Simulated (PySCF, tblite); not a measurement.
**C₄H₇F₃SeSi: geometry, infrared bands and NMR shifts**

Aim: predict the infrared bands and NMR shifts of C₄H₇F₃SeSi (`C=CC(F)(F)C[Se][SiH2]F`).

Computed with tblite 0.8.0 and PySCF 2.14.0, with density-fitted response routines of our own, on a single molecule in the gas phase. Atoms count from 0, in the outputs and in this text.

**1. The molecule as given**

16 atoms, charge 0, multiplicity 1; geometry from: force field or distance geometry start.

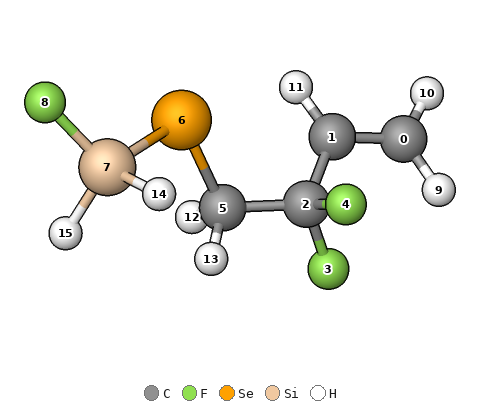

As it starts; carbon grey, fluorine green, selenium orange, silicon light orange, hydrogen white, atoms numbered.

**2. Relaxing the molecule with GFN2-xTB**

What the job is given:

```
{"job": {"kind": "relax", "xc": "GFN2-xTB", "basis": "xTB"}, "charge": 0, "multiplicity": 1}
C     -3.173500    -0.372000    -0.463300
C     -1.846000    -0.406000    -0.621200
C     -1.051600     0.697800     0.022500
F     -1.726400     1.882700    -0.321500
F     -1.096800     0.547000     1.400400
C      0.344700     0.802700    -0.463000
Se     1.410900    -0.786900    -0.132000
Si     3.358500    -0.087200     0.846100
F      4.574300    -1.224300     0.711000
H     -3.610700     0.462700     0.106800
H     -3.817700    -1.121000    -0.879800
H     -1.372500    -1.219900    -1.162000
H      0.373900     1.088200    -1.530900
H      0.825800     1.633200     0.101200
H      3.052600     0.228900     2.239200
H      3.746800     1.150600     0.135200
```

Command:

```console
> OMP_NUM_THREADS=1 python probes_run.py task.json out
```

One launch serves the whole session: the jobs run in the order shown.

Log:

```text
step      E/eV     max force
  0    -851.16332    2.058
  1    -851.32665    1.238
  2    -851.40340    0.981
  3    -851.44657    0.931
  4    -851.48431    0.451
  5    -851.50477    0.353
  6    -851.52550    0.352
  7    -851.53736    0.243
  8    -851.54734    0.251
  9    -851.55279    0.181
 10    -851.55615    0.138
 11    -851.55851    0.136
 12    -851.56142    0.195
 13    -851.56484    0.212
 14    -851.56782    0.130
 15    -851.56981    0.107
 16    -851.57139    0.104
 17    -851.57313    0.123
 18    -851.57503    0.108
 19    -851.57673    0.132
 20    -851.57805    0.116
 21    -851.57914    0.081
 22    -851.58005    0.071
 23    -851.58073    0.060
 24    -851.58131    0.050
 25    -851.58195    0.073
 26    -851.58271    0.081
 27    -851.58356    0.072
 28    -851.58448    0.069
 29    -851.58540    0.065
 30    -851.58617    0.069
 31    -851.58664    0.053
 32    -851.58690    0.037
 33    -851.58710    0.035
 34    -851.58732    0.038
 35    -851.58755    0.039
 36    -851.58777    0.041
 37    -851.58801    0.045
 38    -851.58836    0.065
 39    -851.58887    0.075
 40    -851.58960    0.073
 41    -851.59063    0.097
 42    -851.59219    0.117
 43    -851.59467    0.215
 44    -851.59808    0.276
 45    -851.60291    0.222
 46    -851.60959    0.218
 47    -851.61570    0.213
 48    -851.62176    0.232
 49    -851.61270    0.457
 50    -851.62920    0.160
 51    -851.63158    0.118
 52    -851.63712    0.196
 53    -851.63976    0.200
 54    -851.64814    0.154
 55    -851.65204    0.140
 56    -851.65599    0.158
 57    -851.65873    0.159
 58    -851.66093    0.247
 59    -851.66320    0.088
 60    -851.66432    0.067
 61    -851.66499    0.052
 62    -851.66563    0.060
 63    -851.66627    0.061
 64    -851.66688    0.059
 65    -851.66757    0.066
 66    -851.66821    0.059
 67    -851.66866    0.045
 68    -851.66895    0.048
 69    -851.66923    0.054
 70    -851.66963    0.067
 71    -851.67018    0.068
 72    -851.67075    0.059
 73    -851.67116    0.043
 74    -851.67146    0.037
 75    -851.67175    0.048
 76    -851.67209    0.050
 77    -851.67243    0.044
 78    -851.67278    0.052
 79    -851.67323    0.051
 80    -851.67395    0.071
 81    -851.67498    0.080
 82    -851.67614    0.090
 83    -851.67712    0.073
 84    -851.67796    0.093
 85    -851.67906    0.102
 86    -851.68089    0.130
 87    -851.68353    0.179
 88    -851.68612    0.157
 89    -851.68766    0.096
 90    -851.68843    0.080
 91    -851.68904    0.086
 92    -851.68937    0.074
 93    -851.69064    0.066
 94    -851.69185    0.092
 95    -851.69290    0.100
 96    -851.69449    0.082
 97    -851.69549    0.090
 98    -851.69639    0.133
 99    -851.69829    0.108
100    -851.70024    0.093
101    -851.70286    0.164
102    -851.70379    0.112
103    -851.70527    0.088
104    -851.70700    0.119
105    -851.70876    0.097
106    -851.71204    0.114
107    -851.71321    0.175
108    -851.71321    0.132
109    -851.71438    0.140
110    -851.71471    0.062
111    -851.71502    0.043
112    -851.71527    0.031
113    -851.71553    0.055
114    -851.71567    0.034
115    -851.71581    0.040
116    -851.71599    0.050
117    -851.71619    0.035
118    -851.71641    0.038
119    -851.71666    0.038
120    -851.71694    0.042
121    -851.71722    0.039
122    -851.71750    0.038
123    -851.71777    0.037
124    -851.71801    0.041
125    -851.71823    0.035
126    -851.71843    0.031
127    -851.71856    0.025
128    -851.71870    0.026
129    -851.71878    0.023
130    -851.71884    0.016
131    -851.71889    0.012
132    -851.71892    0.012
133    -851.71894    0.010
```

Relaxation path: (not every step is listed)

```csv
step,energy from step 0 (eV),largest force (eV/Å)
0,0.0000,2.0578
1,-0.1633,1.2380
2,-0.2401,0.9815
3,-0.2832,0.9309
4,-0.3210,0.4515
5,-0.3415,0.3535
6,-0.3622,0.3519
7,-0.3740,0.2433
8,-0.3840,0.2506
20,-0.4147,0.1158
32,-0.4236,0.0375
44,-0.4348,0.2757
56,-0.4927,0.1584
68,-0.5056,0.0479
80,-0.5106,0.0706
92,-0.5261,0.0739
104,-0.5437,0.1189
116,-0.5527,0.0497
128,-0.5554,0.0256
129,-0.5555,0.0229
130,-0.5555,0.0156
131,-0.5556,0.0117
132,-0.5556,0.0118
133,-0.5556,0.0100
```

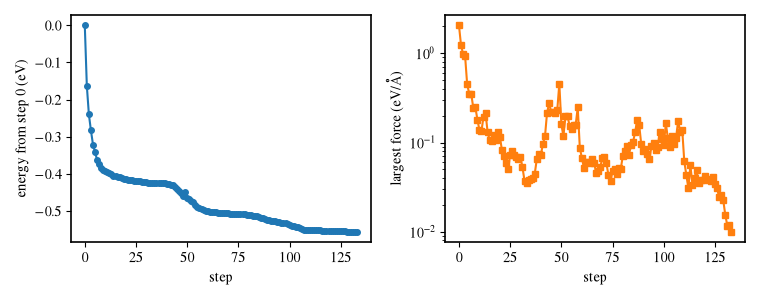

Energy and force, step by step.

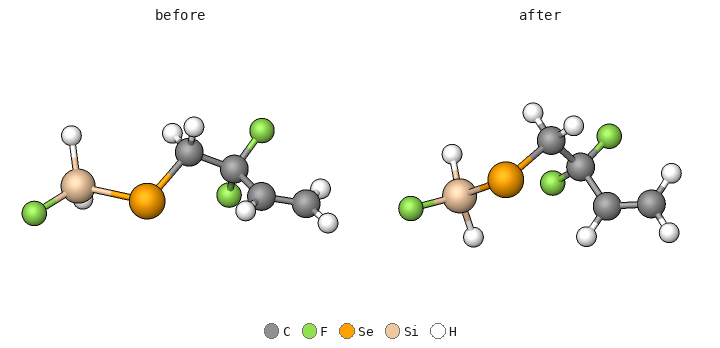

The geometry before (left) and after (right).

Distances of close pairs at the start and the end, largest changes first:

```csv
bond,before (Å),after (Å),change (Å)
Si7–F8,1.670,1.603,-0.067
C2–F3,1.406,1.366,-0.040
C2–C5,1.482,1.522,+0.040
Si7–H15,1.479,1.450,-0.029
C0–H9,1.101,1.077,-0.024
C5–Se6,1.942,1.966,+0.024
C5–H13,1.113,1.092,-0.021
C0–C1,1.337,1.318,-0.019
```

The final coordinates are the input of the step that follows.

**3. Vibrational analysis with GFN2-xTB**

What the job is given:

```
{"job": {"kind": "ir", "xc": "GFN2-xTB", "basis": "xTB"}, "charge": 0, "multiplicity": 1}
C     -2.796039    -0.372722    -0.455089
C     -1.564273    -0.391273     0.014235
C     -0.708517     0.834203     0.140540
F     -1.467161     1.969443     0.180022
F     -0.055724     0.821050     1.351788
C      0.318252     0.989397    -0.972320
Se     1.549327    -0.538206    -1.102047
Si     2.659953    -0.233875     0.868969
F      4.063293    -0.971712     0.632459
H     -3.270844     0.545428    -0.759106
H     -3.373454    -1.275749    -0.544102
H     -1.070162    -1.297195     0.332075
H     -0.206524     1.066395    -1.925301
H      0.898335     1.898231    -0.799615
H      2.049233    -0.939054     1.978406
H      2.966706     1.172066     1.047673
```

Log:

```text
mode    cm-1     km/mol
  1      15.6      0.59
  2      28.8      0.93
  3      58.6      4.99
  4      89.1      6.32
  5     127.4      4.61
  6     138.9      2.50
  7     168.2      2.44
  8     239.5      0.94
  9     269.9      7.00
 10     307.4      2.12
 11     375.5     50.97
 12     395.5     15.38
 13     472.0     34.90
 14     473.0     45.62
 15     541.7      3.67
 16     578.6     32.88
 17     637.9      4.24
 18     675.9     14.97
 19     708.5    369.81
 20     729.6    269.12
 21     769.6     12.77
 22     816.6      8.10
 23     834.1    240.50
 24     908.9      1.92
 25     949.2    120.26
 26     997.1     53.73
 27    1009.8     20.32
 28    1083.9    123.49
 29    1108.0     51.77
 30    1175.8     14.40
 31    1223.4     20.59
 32    1263.3     10.82
 33    1395.8      4.21
 34    1407.4      6.37
 35    1711.4      0.15
 36    2359.0    220.43
 37    2368.1    166.96
 38    2962.6      7.53
 39    2989.8      3.07
 40    3088.3     10.62
 41    3111.0      4.45
 42    3145.4     11.98
```

Which atoms move in the most intense modes:

```csv
cm⁻¹,km/mol,atoms
708,369.8,"H14 58 %, H15 34 %"
730,269.1,"H15 48 %, H14 48 %"
834,240.5,"F8 59 %, Si7 40 %"
949,120.3,"C2 44 %, F3 12 %, H12 10 %"
997,53.7,"H10 19 %, C2 17 %, H13 14 %, H12 13 %"
1084,123.5,"C2 46 %, H13 21 %"
2359,220.4,H15 94 %
2368,167.0,H14 94 %
```

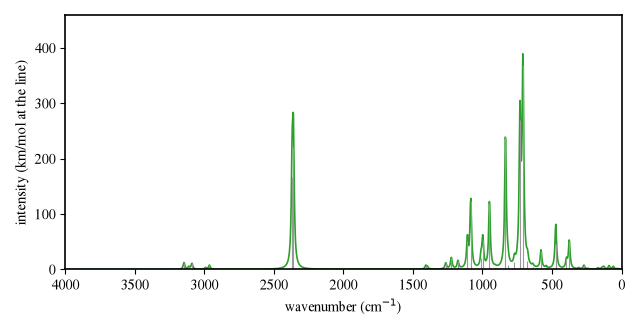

The infrared spectrum from these modes, unscaled. Lines are broadened to a width of 14 cm⁻¹ (Lorentzian).

**4. Shielding tensors: PBE0/pcSseg-1**

Settings changed since step 3:

```diff
@@ -1,2 +1,2 @@
-{"job": {"kind": "ir", "xc": "GFN2-xTB", "basis": "xTB"}, "charge": 0, "multiplicity": 1}
+{"job": {"kind": "nmr", "xc": "PBE0", "basis": "pcSseg-1"}, "charge": 0, "multiplicity": 1}
 C     -2.796039    -0.372722    -0.455089
```

With the program's defaults for keys left out, this is: GIAO PBE0/pcSseg-1 NMR shielding, non-relativistic, gas phase.

Log:

```text
coarse grid: 67672 points
cycle   1  E = -3145.9454923484  dE =  3.286e-02  |g| = 1.084e+00  |ddm| = 3.727e+00
cycle   2  E = -3145.7989413755  dE =  1.466e-01  |g| = 1.380e+00  |ddm| = 1.399e+00
cycle   3  E = -3146.0781733215  dE = -2.792e-01  |g| = 2.167e-01  |ddm| = 9.730e-01
cycle   4  E = -3146.0846377391  dE = -6.464e-03  |g| = 7.343e-02  |ddm| = 1.846e-01
cycle   5  E = -3146.0857138034  dE = -1.076e-03  |g| = 2.377e-02  |ddm| = 7.020e-02
cycle   6  E = -3146.0858421346  dE = -1.283e-04  |g| = 4.843e-03  |ddm| = 1.944e-02
cycle   7  E = -3146.0858472434  dE = -5.109e-06  |g| = 1.314e-03  |ddm| = 4.930e-03
final grid: 142248 points
cycle   8  E = -3146.0859756499  dE =  2.032e-07  |g| = 1.817e-03  |ddm| = 3.381e-03
cycle   9  E = -3146.0859749097  dE =  7.402e-07  |g| = 2.625e-03  |ddm| = 3.367e-03
cycle  10  E = -3146.0859763263  dE = -1.417e-06  |g| = 1.977e-04  |ddm| = 1.981e-03
cycle  11  E = -3146.0859763337  dE = -7.399e-09  |g| = 4.316e-05  |ddm| = 1.573e-04
cycle  12  E = -3146.0859763341  dE = -4.129e-10  |g| = 8.127e-06  |ddm| = 3.779e-05
converged SCF energy = -3146.0859763341

GIAO shielding tensors (ppm)
atom      isotropic    diamagn.    paramagn.     s11        s22        s33       span
  0 C       60.673     252.215    -191.542    -55.262     61.271    176.009    231.271
  1 C       43.649     259.090    -215.440    -74.973     59.028    146.894    221.867
  2 C       58.399     240.715    -182.316     40.382     53.689     81.125     40.744
  3 F      296.473     473.028    -176.555    210.761    322.369    356.291    145.530
  4 F      292.000     477.494    -185.493    191.946    326.686    357.369    165.423
  5 C      146.815     252.272    -105.457    125.388    143.674    171.384     45.995
  6 Se    1973.507    3002.448   -1028.941   1683.886   1788.481   2448.156    764.270
  7 Si     332.322     875.962    -543.640    293.069    325.411    378.487     85.418
  8 F      371.763     462.424     -90.662    343.627    358.913    412.747     69.120
  9 H       25.748      30.234      -4.486     21.687     24.553     31.003      9.316
 10 H       25.883      28.690      -2.806     22.937     24.923     29.790      6.852
 11 H       24.795      32.426      -7.631     21.396     22.376     30.612      9.216
 12 H       29.131      30.926      -1.796     23.154     28.320     35.918     12.764
 13 H       28.399      31.108      -2.709     22.007     28.228     34.963     12.956
 14 H       25.737      29.185      -3.449     20.990     25.489     30.731      9.741
 15 H       25.870      28.924      -3.054     21.668     24.985     30.957      9.289
```

It took 52 s on 1 thread of Arm Neoverse V1, shared host; peak memory 1.1 GiB.

Shifts follow as δ = σ(reference) − σ, with reference shieldings (ppm) from runs at the same level and on the same kind of geometry: 1H TMS 31.72, 13C TMS 186.9, 29Si TMS 349.2, 19F CFCl3 170.9, 77Se Me2Se 1758. The references are single molecules in the gas phase, so shifts against H2O, NH3, PH3, H3PO4 or CFCl3 are not on the usual liquid scales and can be off by tens of ppm. Atoms listed in one row are averaged.

```csv
atoms,environment,σ (ppm),δ (ppm)
C1,alkene CH,43.6,143.3
C2,allylic fully substituted sp3 carbon bonded to 2 F,58.4,128.5
C0,terminal =CH2 carbon,60.7,126.3
C5,sp3 CH2 bonded to Se,146.8,40.1
H11,hydrogen on an alkene CH,24.79,6.92
H9,hydrogen on a terminal =CH2 carbon,25.75,5.97
"H14, H15","hydrogen on a silicon bonded to F, Se",25.80,5.91
H10,hydrogen on a terminal =CH2 carbon,25.88,5.83
"H12, H13",hydrogen on an sp3 CH2 bonded to Se,28.77,2.95
"F3, F4",fluorine of a CF2 group,294.2,-123.3
F8,fluorine bonded to Si,371.8,-200.8
Se6,"selenium bonded to C, Si",1974,-215
Si7,"silicon bonded to F, Se, 2 H",332.3,16.8
```

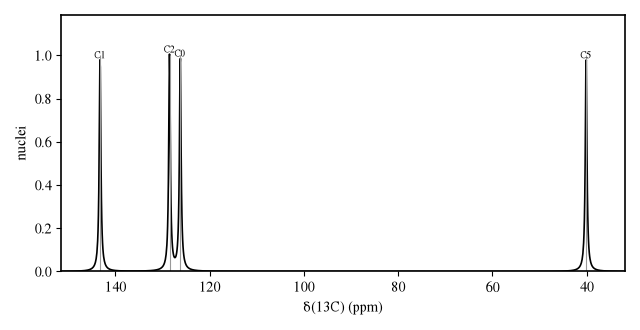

13C lines at the computed shifts, without couplings. Lines are broadened to a width of 0.41 ppm (Lorentzian).

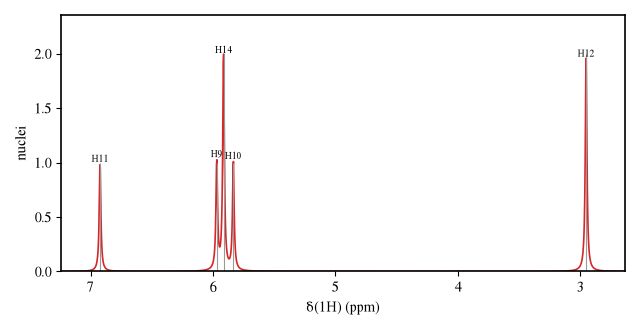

1H lines at the computed shifts, without couplings. Lines are broadened to a width of 0.02 ppm (Lorentzian).

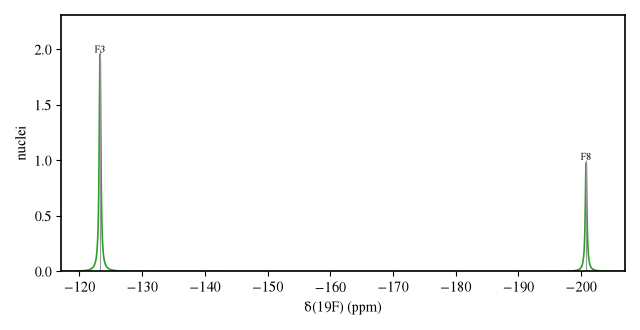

19F lines at the computed shifts, without couplings. Lines are broadened to a width of 0.31 ppm (Lorentzian).

Charges from the same density, by scheme (e):

```csv
atoms,Mulliken,IAO,Hirshfeld,ESP fit
C0,-0.10,-0.29,-0.08,-0.35
C1,-0.25,-0.18,-0.07,-0.18
C2,0.52,0.56,0.18,0.63
"F3, F4",-0.30,-0.30,-0.09,-0.23
C5,-0.28,-0.40,-0.10,-0.66
Se6,-0.36,-0.11,-0.03,-0.14
Si7,0.94,0.98,0.37,0.55
F8,-0.42,-0.54,-0.21,-0.28
```

Mulliken charges:

C0 -0.10; C1 -0.25; C2 0.52; F3 -0.29; F4 -0.31; C5 -0.28; Se6 -0.36; Si7 0.94; F8 -0.42; H9 0.13; H10 0.13; H11 0.14; H12 0.18; H13 0.18; H14 -0.10; H15 -0.10

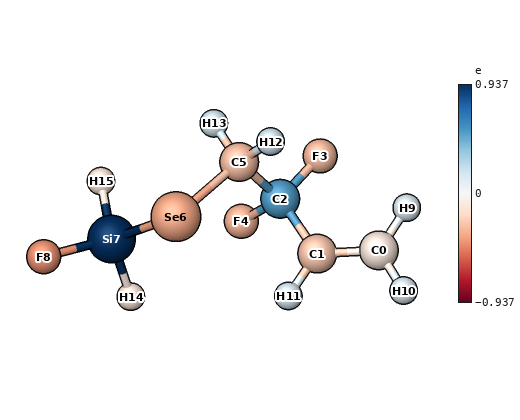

Mulliken charges, as colours on the atoms.

Mayer bond orders: C0–C1 1.97, C1–C2 0.99, C2–F3 0.95, C2–F4 0.88, C2–C5 0.98, C5–Se6 1.02, Se6–Si7 0.90, Si7–F8 0.92.

**5. Summary of results**

| quantity | value |
| --- | --- |
| strongest single infrared mode (GFN2-xTB) | 708 cm⁻¹, 370 km/mol |
| zero-point energy (GFN2-xTB) | 62.5 kcal/mol |
| 13C shifts against TMS (PBE0/pcSseg-1) | 143.3, 128.5, 126.3, 40.1 ppm |
| 1H shifts against TMS (PBE0/pcSseg-1, means over atoms taken as alike) | 6.92, 5.97, 5.91, 5.83, 2.95 ppm |
| 19F shifts against CFCl3 (PBE0/pcSseg-1, means over atoms taken as alike) | -123.3, -200.8 ppm |
| 77Se shifts against Me2Se (PBE0/pcSseg-1) | -215 ppm |
| 29Si shifts against TMS (PBE0/pcSseg-1) | 16.8 ppm |

In words: Relaxing lowered the energy by 0.556 eV in 133 steps; the close pair that moved most is Si7–F8, from 1.670 to 1.603 Å. No mode is imaginary among the 42: a minimum at this level. The strongest single mode, at 708 cm⁻¹, moves mainly H14 and H15. Unscaled tight-binding wavenumbers are off by several per cent, some by more. Its intensities can rank the bands wrongly. C1 (alkene CH) lies farthest downfield among carbon, at 143.3 ppm; as expected for a trigonal carbon in a double bond. H11 (hydrogen on an alkene CH) lies farthest downfield among hydrogen, at 6.92 ppm; attached to an sp2 carbon and in the plane of the double bond. At PBE0/pcSseg-1: Shielding is most anisotropic at Se6 (span 764 ppm, paramagnetic term -1029 ppm). Spin-orbit coupling is left out, which matters for shieldings and couplings at and beside the heavy atoms.
